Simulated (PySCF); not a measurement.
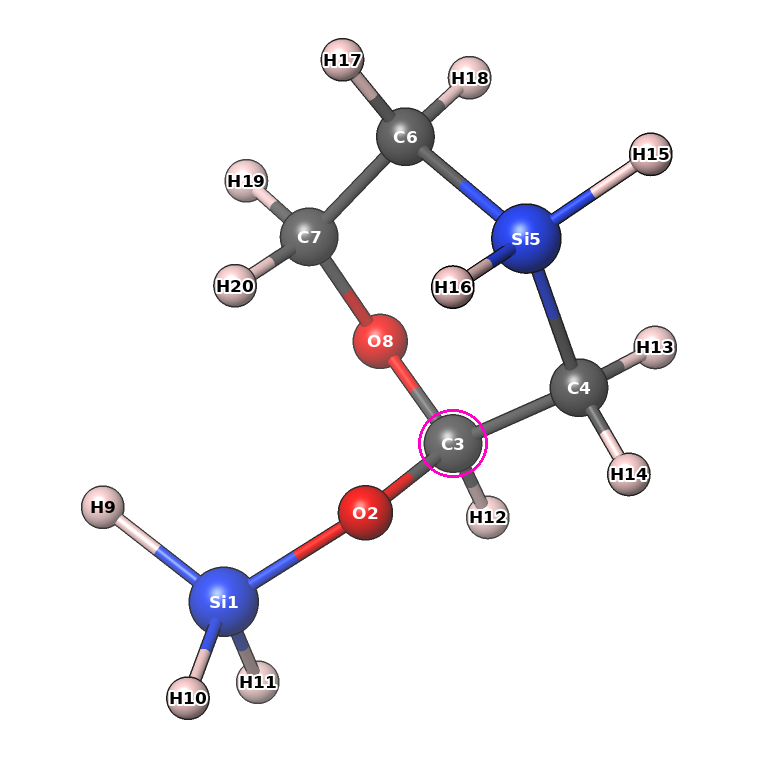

Distant atoms are faded towards the background colour. Circles mark the stereogenic atoms. The geometry was computed by an optimisation with PBE0-D3(BJ)/def2-SVP. No frequency run is at hand to confirm it as a minimum.

Question: What are the Cahn–Ingold–Prelog descriptors?

Answer: C3: R (priorities O2 > O8 > C4 > H12).

Question: Give a SMILES with the stereochemistry.

Answer: [SiH3]O[C@@H]1C[SiH2]CCO1

Timing: the PBE0-D3(BJ)/def2-SVP geometry optimisation behind this took 4.4 min of wall time on one thread of Arm Neoverse N1. Shared host.
